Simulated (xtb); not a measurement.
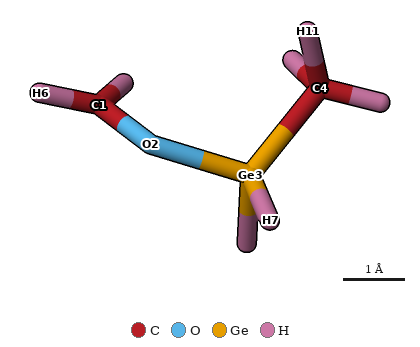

*The starting structure (stick view, seen at a tilt; atoms are numbered from 1 in the order of the input). Sticks mark near contacts.*

Bond lengths as drawn: C–Ge 1.93 Å, C–H 0.98 to 1.28 Å, C–O 1.33 Å, Ge–H 1.51 to 1.56 Å and Ge–O 1.73 Å.

# Run report: C₂H₇GeO, geometry relaxation (part 1 of 2)

- system: C₂H₇GeO, multiplicity 2
- method: GFN2-xTB (xtb 6.7.1 later snapshot)

The atoms were displaced at random from an optimised geometry.

Input (coord)
```
$coord
     -2.154949186217      3.278089011127      0.656207396776  c
     -0.462094729255      1.902500673228      1.893184323434  o
      0.512210266080     -1.185859834986      1.396715475972  ge
      1.583155855428     -1.863988054808     -2.032853981305  c
     -2.764423655931      2.477355360339     -0.908731498810  h
     -2.378069149752      5.200960931979      1.363399604395  h
      2.326385140243     -1.545361332935      3.571998115290  h
     -1.766232522381     -2.941509891070      2.078812120656  h
     -0.116501615583     -1.413477346698     -3.402395195605  h
      2.361666326990     -3.600003856457     -2.305957200836  h
      3.140252387597     -0.066197106146     -2.482948949668  h
$end
```

File .CHRG
```
0
```

File .UHF
```
1
```

Run on 1 thread of Arm Neoverse V2, 112 GiB of memory available, shared host.

Run as:
```bash
xtb coord -o crude | tee run.log
```

Output
```
* xtb version 6.7.1
   ID    Z sym.   atoms
    1    6 c      1, 4
    2    8 o      2
    3   32 ge     3
    4    1 h      5-11

           -------------------------------------------------
          |                Calculation Setup                |
           -------------------------------------------------

          program call               : xtb coord -o crude
          coordinate file            : coord
          omp threads                :                     1

           -------------------------------------------------
          |                 G F N 2 - x T B                 |
           -------------------------------------------------

      * Hamiltonian:
        H0-scaling (s, p, d)           1.850000    2.230000    2.230000
        zeta-weighting                 0.500000
      * Dispersion:
        s8                             2.700000
        a1                             0.520000
        a2                             5.000000
        s9                             5.000000
      * Repulsion:
        kExp                           1.500000    1.000000
        rExp                           1.000000
      * Coulomb:
        alpha                          2.000000
        third order                    shell-resolved
        anisotropic                    true
        a3                             3.000000
        a5                             4.000000
        cn-shift                       1.200000
        cn-exp                         4.000000
        max-rad                        5.000000

          ...................................................
          :                      SETUP                      :
          :.................................................:
          :  # basis functions                  29          :
          :  # atomic orbitals                  28          :
          :  # shells                           16          :
          :  # electrons                        25          :
          :  max. iterations                   250          :
          :  Hamiltonian                  GFN2-xTB          :
          :  restarted?                      false          :
          :  GBSA solvation                  false          :
          :  PC potential                    false          :
          :  electronic temp.          300.0000000     K    :
          :  accuracy                    1.0000000          :
          :  -> integral cutoff          0.2500000E+02      :
          :  -> integral neglect         0.1000000E-07      :
          :  -> SCF convergence          0.1000000E-05 Eh   :
          :  -> wf. convergence          0.1000000E-03 e    :
          :  Broyden damping             0.4000000          :
          :  net charge                          0          :
          :  unpaired electrons                  1          :
          ...................................................

 iter      E             dE          RMSdq      gap      omega  full diag
   1    -13.6848661 -0.136849E+02  0.773E+00    2.76       0.0  T
   2    -13.6663973  0.184688E-01  0.704E+00    5.85       1.0  T
   3    -13.8594520 -0.193055E+00  0.281E+00    4.40       1.0  T
   4    -13.8596221 -0.170139E-03  0.609E-01    4.86       1.0  T
   5    -13.8618883 -0.226616E-02  0.320E-01    4.58       1.0  T
   6    -13.8621637 -0.275440E-03  0.119E-01    4.65       1.0  T
   7    -13.8621668 -0.314069E-05  0.280E-02    4.65       1.1  T
   8    -13.8621672 -0.383569E-06  0.714E-03    4.65       4.2  T
   9    -13.8621676 -0.323252E-06  0.215E-03    4.65      14.0  T
  10    -13.8621676 -0.117687E-07  0.433E-04    4.65      69.6  T
  11    -13.8621676 -0.400671E-09  0.268E-04    4.65     112.4  T

   *** convergence criteria satisfied after 11 iterations ***

         #    Occupation            Energy/Eh            Energy/eV
      -------------------------------------------------------------
         1        2.0000           -0.6975168             -18.9804
       ...           ...                  ...                  ...
         7        2.0000           -0.5063422             -13.7783
         8        2.0000           -0.4948799             -13.4664
         9        2.0000           -0.4787163             -13.0265
        10        2.0000           -0.4410961             -12.0028
        11        2.0000           -0.4254356             -11.5767
        12        2.0000           -0.4203773             -11.4390
        13        1.0000           -0.2789666              -7.5911 (HOMO)
        14                         -0.1082160              -2.9447 (LUMO)
        15                         -0.0968466              -2.6353
        16                         -0.0652861              -1.7765
        17                         -0.0480746              -1.3082
        18                         -0.0269267              -0.7327
       ...                                ...                  ...
        28                          1.1655106              31.7152
      -------------------------------------------------------------
                  HL-Gap            0.1707506 Eh            4.6464 eV
             Fermi-level           -0.2716316 Eh           -7.3915 eV

 SCC (total)                   0 d,  0 h,  0 min,  0.004 sec
 SCC setup                      ...        0 min,  0.000 sec (  1.448%)
 Dispersion                     ...        0 min,  0.000 sec (  1.113%)
 classical contributions        ...        0 min,  0.000 sec (  0.172%)
 integral evaluation            ...        0 min,  0.000 sec ( 13.404%)
 iterations                     ...        0 min,  0.002 sec ( 54.160%)
 molecular gradient             ...        0 min,  0.001 sec ( 25.525%)
 printout                       ...        0 min,  0.000 sec (  3.932%)

         :::::::::::::::::::::::::::::::::::::::::::::::::::::
         ::                     SUMMARY                     ::
         :::::::::::::::::::::::::::::::::::::::::::::::::::::
         :: total energy             -13.729677381824 Eh    ::
         :: gradient norm              0.183910078172 Eh/a0 ::
         :: HOMO-LUMO gap              4.646360741851 eV    ::
         ::.................................................::
         :: SCC energy               -13.862160502784 Eh    ::
         :: -> isotropic ES            0.011374209021 Eh    ::
         :: -> anisotropic ES          0.001033651834 Eh    ::
         :: -> anisotropic XC          0.006941614071 Eh    ::
         :: -> dispersion             -0.005426531152 Eh    ::
         :: repulsion energy           0.132483120960 Eh    ::
         :: add. restraining           0.000000000000 Eh    ::
         :: total charge              -0.000000000000 e     ::
         :::::::::::::::::::::::::::::::::::::::::::::::::::::

      -----------------------------------------------------------
     |                   =====================                   |
     |                        A N C O P T                        |
     |                   =====================                   |
     |               Approximate Normal Coordinate               |
     |                Rational Function Optimizer                |
      -----------------------------------------------------------

          ...................................................
          :                      SETUP                      :
          :.................................................:
          :   optimization level             crude          :
          :   max. optcycles                   200          :
          :   ANC micro-cycles                  20          :
          :   degrees of freedom                27          :
          :.................................................:
          :   RF solver                   davidson          :
          :   write xtbopt.log                true          :
          :   linear?                        false          :
          :   energy convergence         0.5000000E-03 Eh   :
          :   grad. convergence          0.1000000E-01 Eh/α :
          :   maximum RF displ.          1.0000000          :
          :   Hlow (freq-cutoff)         0.1000000E-01      :
          :   Hmax (freq-cutoff)         5.0000000          :
          :   S6 in model hess.         20.0000000          :
          ...................................................

generating ANC from exact Hessian ...
Using Lindh-Hessian (1995)
 Shifting diagonal of input Hessian by    7.9615966728151452E-003
 Lowest  eigenvalues of input Hessian
    0.000000    0.000000    0.000000    0.000000    0.000000    0.000000
    0.010000    0.011114    0.011964    0.014229    0.017260    0.018152
    0.022442    0.025529    0.028663    0.037414    0.049136    0.062942
 Highest eigenvalues
    0.623167    0.765977    1.015951    1.211373    1.583018    1.881409

........................................................................
.............................. CYCLE    1 ..............................
........................................................................

 iter      E             dE          RMSdq      gap      omega  full diag
   1    -13.8621676 -0.138622E+02  0.994E-05    4.65       0.0  T
   2    -13.8621676 -0.564349E-11  0.432E-05    4.65     697.5  T
   3    -13.8621676 -0.552447E-11  0.401E-05    4.65     752.6  T
     SCC iter.                  ...        0 min,  0.001 sec
     gradient                   ...        0 min,  0.001 sec
 * total energy  :   -13.7296774 Eh     change       -0.1215561E-10 Eh
   gradient norm :     0.1839106 Eh/α   predicted     0.0000000E+00 (-100.00%)
   displ. norm   :     0.3297568 α      lambda       -0.4358980E-01
   maximum displ.:     0.1521468 α      in ANC's #21, #13, #7, ...

........................................................................
.............................. CYCLE    2 ..............................
........................................................................

 iter      E             dE          RMSdq      gap      omega  full diag
   1    -13.8788875 -0.138789E+02  0.126E+00    4.57       0.0  T
   2    -13.8792164 -0.328845E-03  0.564E-01    4.49       1.0  T
   3    -13.8788688  0.347557E-03  0.650E-01    4.60       1.0  T
   4    -13.8794805 -0.611677E-03  0.153E-01    4.44       1.0  T
   5    -13.8795538 -0.732863E-04  0.919E-02    4.49       1.0  T
   6    -13.8795551 -0.128857E-05  0.361E-02    4.50       1.0  T
   7    -13.8795558 -0.790155E-06  0.720E-03    4.50       4.2  T
   8    -13.8795559 -0.372654E-07  0.153E-03    4.50      19.7  T
   9    -13.8795559 -0.167224E-08  0.598E-04    4.50      50.4  T
  10    -13.8795559 -0.585283E-09  0.138E-04    4.50     218.6  T
     SCC iter.                  ...        0 min,  0.001 sec
     gradient                   ...        0 min,  0.001 sec
 * total energy  :   -13.7592831 Eh     change       -0.2960567E-01 Eh
   gradient norm :     0.0642519 Eh/α   predicted    -0.2416487E-01 ( -18.38%)
   displ. norm   :     0.2812022 α      lambda       -0.1201104E-01
   maximum displ.:     0.1129590 α      in ANC's #4, #21, #6, ...

........................................................................
.............................. CYCLE    3 ..............................
........................................................................

 iter      E             dE          RMSdq      gap      omega  full diag
   1    -13.8941223 -0.138941E+02  0.902E-01    4.42       0.0  T
   2    -13.8942124 -0.901816E-04  0.446E-01    4.41       1.0  T
   3    -13.8940891  0.123352E-03  0.325E-01    4.44       1.0  T
   4    -13.8942184 -0.129365E-03  0.750E-02    4.37       1.0  T
   5    -13.8942497 -0.312942E-04  0.177E-02    4.40       1.7  T
   6    -13.8942499 -0.166006E-06  0.492E-03    4.40       6.1  T
   7    -13.8942499 -0.140711E-07  0.117E-03    4.40      25.7  T
   8    -13.8942499 -0.805725E-09  0.622E-04    4.40      48.4  T
   9    -13.8942499 -0.865191E-09  0.143E-04    4.40     211.6  T
     SCC iter.                  ...        0 min,  0.001 sec
     gradient                   ...        0 min,  0.001 sec
 * total energy  :   -13.7614336 Eh     change       -0.2150504E-02 Eh
   gradient norm :     0.0538805 Eh/α   predicted    -0.6480411E-02 ( 201.34%)
   displ. norm   :     0.1685883 α      lambda       -0.5019641E-02
   maximum displ.:     0.1025817 α      in ANC's #7, #6, #19, ...

........................................................................
.............................. CYCLE    4 ..............................
........................................................................

 iter      E             dE          RMSdq      gap      omega  full diag
   1    -13.8872357 -0.138872E+02  0.530E-01    4.31       0.0  T
   2    -13.8872479 -0.122030E-04  0.299E-01    4.30       1.0  T
   3    -13.8872338  0.140853E-04  0.100E-01    4.29       1.0  T
   4    -13.8872500 -0.162212E-04  0.220E-02    4.30       1.4  T
   5    -13.8872519 -0.188762E-05  0.102E-02    4.30       3.0  T
   6    -13.8872520 -0.159590E-06  0.302E-03    4.30      10.0  T
   7    -13.8872521 -0.152106E-07  0.752E-04    4.30      40.1  T
   8    -13.8872521 -0.125093E-08  0.195E-04    4.30     154.6  T
     SCC iter.                  ...        0 min,  0.001 sec
     gradient                   ...        0 min,  0.001 sec
 * total energy  :   -13.7637707 Eh     change       -0.2337107E-02 Eh
   gradient norm :     0.0135007 Eh/α   predicted    -0.2581152E-02 (  10.44%)
   displ. norm   :     0.0674207 α      lambda       -0.3181914E-03
   maximum displ.:     0.0414016 α      in ANC's #9, #5, #2, ...

........................................................................
.............................. CYCLE    5 ..............................
........................................................................

 iter      E             dE          RMSdq      gap      omega  full diag
   1    -13.8875098 -0.138875E+02  0.163E-01    4.34       0.0  T
   2    -13.8875110 -0.126972E-05  0.962E-02    4.35       1.0  T
   3    -13.8875112 -0.101710E-06  0.165E-02    4.35       1.8  T
   4    -13.8875113 -0.142463E-06  0.908E-03    4.34       3.3  T
   5    -13.8875111  0.186059E-06  0.889E-03    4.35       3.4  T
   6    -13.8875113 -0.207944E-06  0.170E-03    4.34      17.7  T
   7    -13.8875113 -0.260798E-09  0.460E-04    4.34      65.5  T
   8    -13.8875113 -0.626311E-09  0.878E-05    4.34     343.4  T
     SCC iter.                  ...        0 min,  0.001 sec
     gradient                   ...        0 min,  0.001 sec
 * total energy  :   -13.7639742 Eh     change       -0.2035290E-03 Eh
   gradient norm :     0.0093133 Eh/α   predicted    -0.1598177E-03 ( -21.48%)
   displ. norm   :     0.1044922 α      lambda       -0.3740553E-03
   maximum displ.:     0.0573954 α      in ANC's #10, #5, #18, ...

   *** GEOMETRY OPTIMIZATION CONVERGED AFTER 5 ITERATIONS ***

------------------------------------------------------------------------
 total energy gain   :        -0.0342968 Eh      -21.5216 kcal/mol
 total RMSD          :         0.1442698 a0        0.0763 Å
 total power (kW/mol):       -18.0092527 (step)-6167.6409 (real)
------------------------------------------------------------------------

 ANCopt (total)                0 d,  0 h,  0 min,  0.015 sec
 optimizer setup                ...        0 min,  0.000 sec (  0.361%)
 model hessian                  ...        0 min,  0.001 sec (  3.737%)
 ANC generation                 ...        0 min,  0.000 sec (  1.120%)
 coordinate transformation      ...        0 min,  0.000 sec (  0.165%)
 single point calculation       ...        0 min,  0.013 sec ( 86.400%)
 optimization log               ...        0 min,  0.000 sec (  1.534%)
 hessian update                 ...        0 min,  0.000 sec (  0.143%)
 rational function              ...        0 min,  0.000 sec (  1.897%)
```

Time and hardware: the xtb run behind this (11 atoms in its input) took 0.04 s of wall time on one thread of Arm Neoverse V2. The machine was shared with other jobs.
